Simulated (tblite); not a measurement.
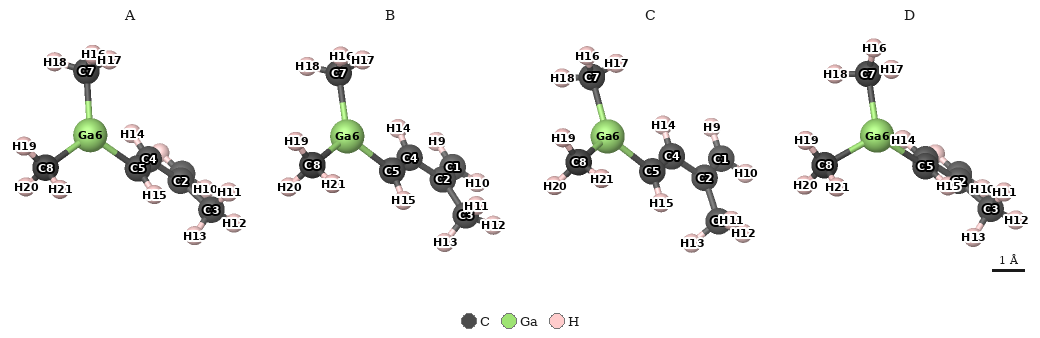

4 geometries from one relaxation of C7H13Ga, in shuffled order. The picture is a ball-and-stick view, seen from a free direction.

The calculation used GFN2-xTB geometry optimisation, gas phase in tblite. 

Q: Order the frames from highest to lowest energy.

A: D, A, B, C. They are steps 0, 51, 93, 164, at +0.831 eV, +0.057 eV, +0.024 eV relative to the last. The largest move after the best rigid fit is that of H9, 1.47 Å. By element the largest moves are H 1.47 Å, C 0.90 Å, Ga 0.48 Å. Some distances before and after: C5–Ga6 2.148 → 2.023 Å, Ga6–C8 1.973 → 2.046 Å, C7–H16 1.137 → 1.094 Å, Ga6–C7 2.004 → 2.044 Å. Among the angles between lasting bonds that change: Ga6–C8–H20 124.8° → 111.3°, Ga6–C7–H16 122.2° → 110.0°, Ga6–C7–H17 101.1° → 113.0°. After 164 geometry steps the energy has fallen by 0.831 eV.

The GFN2-xTB geometry optimisation behind this (21 atoms in its input) took 4.5 s of wall time on one thread of Intel Xeon at 2.5 GHz, with a peak memory of 0.18 GiB. The host was shared with other jobs, which can slow a run.
